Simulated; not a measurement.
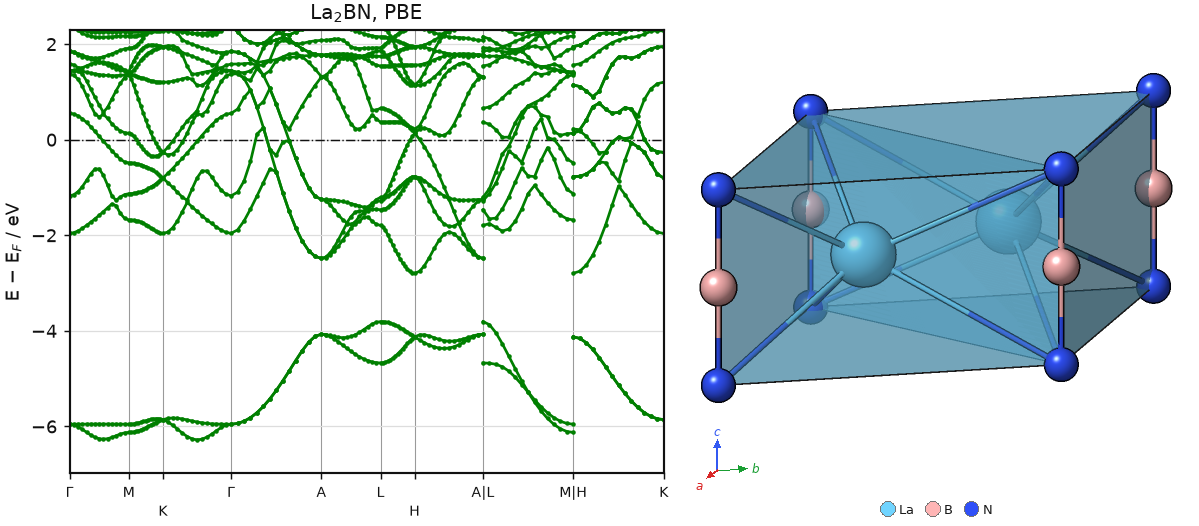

Band structure, beside the structure. Energies are counted from the Fermi level.

System: La₂BN, space group P6/mmm (No. 191), 4 atoms in the cell.

Method: DFT PBE, scalar-relativistic, plane waves, PAW, no spin polarisation, 12×12×16 k mesh, Gaussian smearing of 0.1 eV.

Metal, semiconductor or insulator?

Answer. A metal: 4 bands cross the Fermi level along this path.

On which lines of the path do bands cross the Fermi level?

Answer. Bands cross the Fermi level on Γ–M, M–K, K–Γ, Γ–A, L–H, H–A, L–M and H–K, and not on A–L.

Which levels at A lie nearest to the Fermi level?

Answer. At A the nearest levels lie 1.25 eV below and 1.31 eV above the Fermi level.

The structure is an invented one, so it need not be a known or stable phase.

Time and hardware: the PBE single point behind this (4 atoms in its input) took 76 s on one thread of Intel Xeon Platinum 8375C (Ice Lake), with a peak memory of 0.65 GiB. The host was shared, and the program was a development build.
